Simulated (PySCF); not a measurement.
C3H6BClO2

```xyz
13

C     2.3428    0.6127   -0.3124
O     0.9904    0.5725    0.0952
B     0.1249   -0.4057   -0.0576
Cl    0.5490   -1.9229   -0.8308
C    -1.3795   -0.1930    0.4574
C    -2.2941   -0.1003   -0.7289
O    -2.7655    0.9126   -1.1611
H     2.6508   -0.3302   -0.7682
H     2.4559    1.4254   -1.0314
H     2.9545    0.8179    0.5671
H    -1.4474    0.7275    1.0351
H    -1.6934   -1.0391    1.0682
H    -2.4928   -1.0768   -1.2115
```

Geometry: GFN2-xTB.

These are results of PBE0/pcSseg-1, SCF density, gas phase, non-relativistic (PySCF), not measurements.

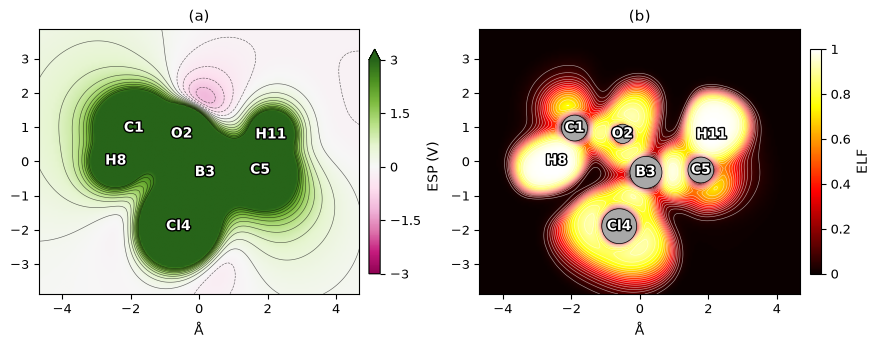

Figure 1. (a) electrostatic potential; (b) electron localisation function on the plane of atoms Cl4, B3 and C5. Grey discs cover the atomic cores in the ELF map.

What do the fields say about this system?

- The section cuts through C, O, B, Cl and H sites.
- B–O (1.32 Å): the ELF peaks at about 0.90 between the atoms: a short, strongly polar bond.
- C–B (1.60 Å): the ELF peaks at about 1 between the atoms (localised, covalent bonding).
- B–Cl (1.75 Å): the ELF peaks at about 0.90 between the atoms; a shared but strongly polarised pair.
- C–H (1.09 Å): the ELF climbs to about 1 towards the hydrogen, as it does in any bond to H; a covalent bond by its length.
- The ELF also peaks beside Cl4 and O2, away from the bonds: lone-pair regions.
- In this plane, outside the dense part of the molecule, the potential is most negative (−1.2 V) near O2.

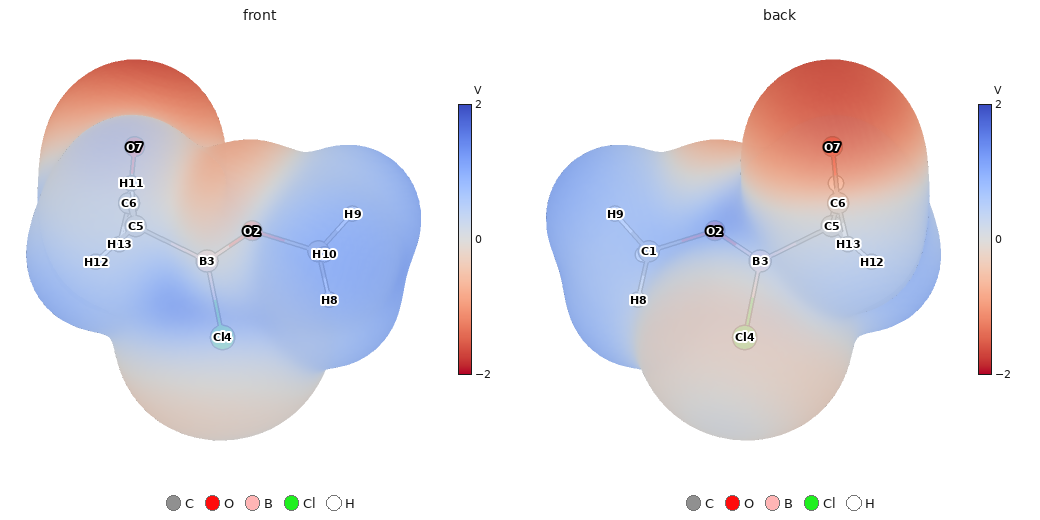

Figure 2. The electrostatic potential painted on the density surface at 0.001 e/bohr³, seen from the front and from behind; the colour scale runs from red (negative) to blue (positive).

Which sites attract a positive test charge, and which a negative one?

A positive charge is drawn to the negative regions and a negative charge to the positive ones. The most negative region (about −1.6 V, or −37 kcal/mol for a unit charge) lies over O7, the most positive (about +1.0 V, or +23 kcal/mol for a unit charge) over C1, B3 and H10. O7 is a likely acceptor of a hydrogen bond.

How polar is the molecule by this calculation?

Its dipole moment is 3.36 D.

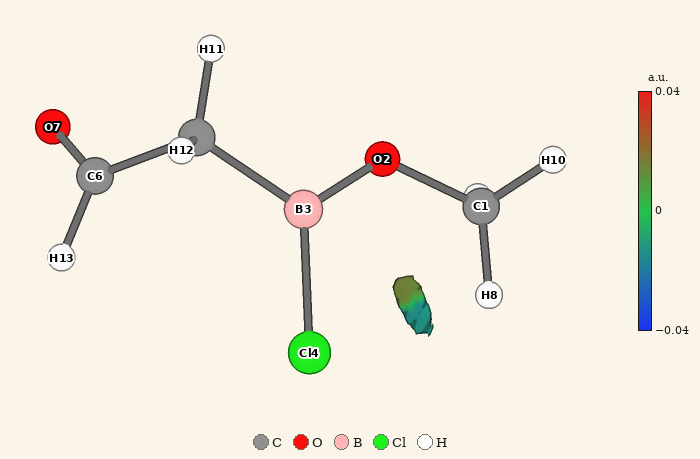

Figure 3. Non-covalent interaction (NCI) plot: the surface where the reduced density gradient is 0.4, for densities under 0.05 a.u., coloured by sign(λ₂)ρ; seen at a tilt.

What holds or crowds the atoms apart from the covalent bonds?

Between H8 and C1 on one side and Cl4 and B3 on the other: a weak contact, attractive (blue-green) on one side and crowded (olive to red) on the other.

The PBE0/pcSseg-1 NMR shielding run behind this (13 atoms in its input) needed 66 s of wall time on one thread of Intel Xeon at 2.5 GHz, with a peak memory of 0.69 GiB. The host was shared, so the time is rough.
